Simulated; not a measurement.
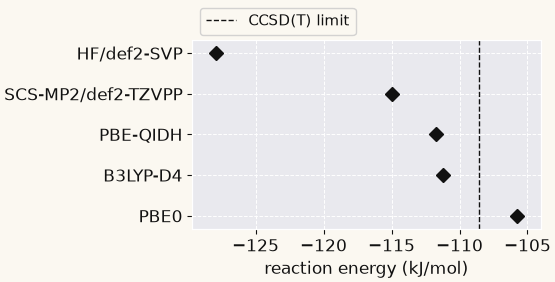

Electronic reaction energy of BSiNH₅Cl (NB[SiH2]Cl) + CH₅N (CN) → CH₇BN₂ (CNBN) + SiH₃Cl ([SiH3]Cl) (SMILES in brackets) at several levels (functionals in def2-TZVPP unless a basis is named), isolated molecules at PBE0-D4 triple-zeta geometries, minima by their frequencies, no zero-point or thermal terms. The line is frozen-core CCSD(T) at the basis limit (MP2 extrapolated from triple and quadruple zeta, plus CCSD(T) less MP2 in a smaller set). PBE-QIDH holds a correlation term that converges slowly with the basis, so part of the distance to the limit is basis error. No dispersion term is added to PBE-QIDH and PBE0. The distance of HF/def2-SVP and SCS-MP2/def2-TZVPP to the limit includes basis error.

### Which level comes closest to the line (CCSD(T) limit), and which misses most?

Closest B3LYP-D4 (−111.2 kJ/mol), against −108.6 kJ/mol; farthest HF/def2-SVP (−127.9 kJ/mol).

### Give the values.

| level | kJ/mol | less CCSD(T) limit |
| --- | --- | --- |
| HF/def2-SVP | −127.9 | −19.3 |
| SCS-MP2/def2-TZVPP | −114.9 | −6.4 |
| PBE-QIDH | −111.7 | −3.1 |
| B3LYP-D4 | −111.2 | −2.6 |
| PBE0 | −105.8 | 2.8 |
| CCSD(T) limit | −108.6 | 0.0 |

Note: one conformer of each flexible molecule.
